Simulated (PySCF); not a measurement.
## Frequency calculation of HBr

System: HBr.
Method: RKS PBE0-D4/def2-TZVP, density fitting (PySCF 2.14.0).

The geometry comes from this level: PBE0-D4/def2-TZVP.

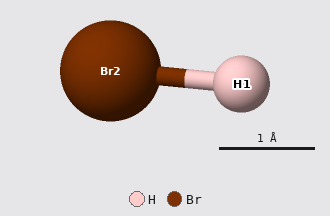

The structure as given in the input (ball-and-stick view, seen at a tilt; atoms are numbered from 1 in the order of the input).

Input
```python
import json, numpy as np
from pyscf import gto, scf, dft, mp, cc
EV, BOHR = 27.211386245988, 0.529177210903
mol = gto.M(atom="""
H 0.669348 2.240136 0.015082
Br 0.681639 3.072895 1.165950
""", basis="def2-tzvp", charge=0, spin=0, max_memory=8670, verbose=0)
def mean_field(mol, dm=None):
    mf = dft.RKS(mol, xc="pbe0").density_fit()
    mf.conv_tol = 1e-9; mf.grids.level = 4
    mf.kernel(dm0=dm)
    if not mf.converged: mf = mf.newton().run(mf.mo_coeff, mf.mo_occ)
    assert mf.converged
    return mf
def d4(mol):
    from pyscf.dispersion.dftd4 import DFTD4Dispersion
    real = gto.M(atom=[(mol.atom_pure_symbol(i), mol.atom_coord(i)) for i in range(2)], unit='B', charge=mol.charge, spin=None, basis='def2-svp', verbose=0)
    r = DFTD4Dispersion(real, xc="pbe0", atm=True).get_dispersion(grad=True); return r["energy"], r["gradient"]
def energy_and_gradient(mol, dm=None):
    mf = mean_field(mol, dm); e, g = d4(mol)
    return mf, (mf.e_tot + e) * EV, (mf.nuc_grad_method().kernel()[:2] + g) * EV / BOHR
out = {}
from pyscf.hessian import thermo
mf = mean_field(mol); n = mol.natm; h = mf.Hessian().kernel(); x0 = mol.atom_coords()
for i in range(n):
    for a in range(3):
        g = []
        for s in (1, -1):
            x = x0.copy(); x[i, a] += s * 0.005; g.append(d4(mol.set_geom_(x, unit='B', inplace=False))[1])
        h[i, :, a, :] += (g[0] - g[1]) / 0.01
for i in range(n): h[i, i] -= h[i].sum(0)  # translational sum rule: the analytic Hessian lacks the grid's response
w = thermo.harmonic_analysis(mol, h, imaginary_freq=False)['freq_wavenumber']; r = w[w > 0] * 1.239842e-4; T = [298.15, 498.15, 698.15, 898.15]
print("Vibrations: " + " ".join(f"{a:.2f}" for a in w) + f" cm⁻¹, zero-point energy {r.sum() / 2:.6f} eV")
A = [r.sum() / 2 + 8.617333e-5 * t * np.log(1 - np.exp(-r / 8.617333e-5 / t)).sum() for t in T]
out.update(energy=(mf.e_tot + d4(mol)[0]) * EV, converged=True, hessian=(h.transpose(0, 2, 1, 3).reshape(3 * n, -1) * EV / BOHR**2).round(5).tolist(), temperatures=T, free_energy=A)
out['s2'] = mf.spin_square()[0]; out['nelec'] = mol.nelec
print(f"Total energy {out['energy']:.6f} eV, <S^2> {out['s2']:.4f}")
json.dump(out, open("out.json", "w"), default=float)
```

Run on 4 threads of AMD EPYC, 180 GiB of memory available, shared host.

Run as:
```bash
OMP_NUM_THREADS=4 python run.py
```

What the program printed
```
Vibrations: 2666.60 cm⁻¹, zero-point energy 0.165308 eV
Total energy -70054.579553 eV, <S^2> 0.0000
```

Results in brief

```csv
quantity,value
outcome,converged
total energy,−70054.5796 eV
wall time,11 s (CPU time 34 s)
peak memory,0.58 GiB
```
